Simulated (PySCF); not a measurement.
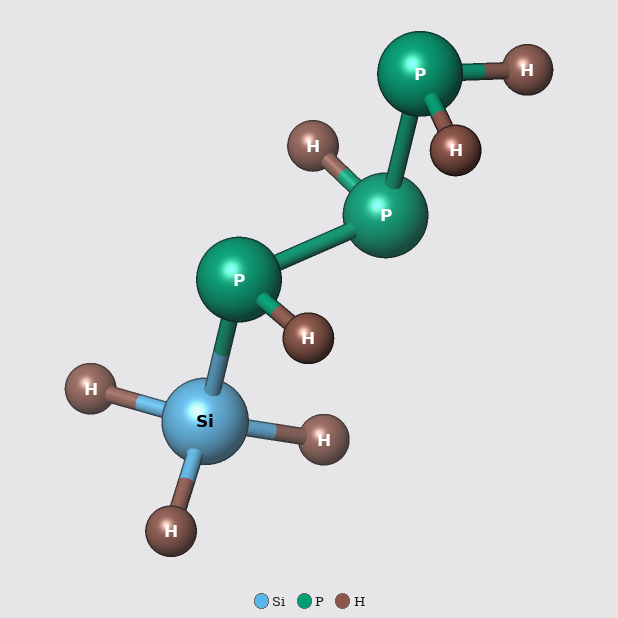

Geometry: a distorted geometry made from a computed GFN2-xTB structure, not a minimum. Method: PBE0/def2-SVPD, gas phase (PySCF 2.14.0). Excitations: vertical, linear response.

What does the calculation give?

The species is H7P3Si (`[SiH3]PPP`).
- dipole moment: 0.77 D
- HOMO energy (Kohn–Sham orbital): −6.44 eV
- LUMO energy (Kohn–Sham orbital): −0.74 eV
- HOMO–LUMO gap: 5.70 eV
- mean static polarisability: 118.1 bohr³
- lowest vertical singlet excitation: 4.55 eV
- its oscillator strength: 0.004
- brightest of the 5 lowest singlets: 5.01 eV
- its oscillator strength: 0.06

Time and hardware: the TDDFT PBE0/def2-SVPD run behind this (11 atoms in its input) took 11 s of wall time on one thread (processor not recorded).
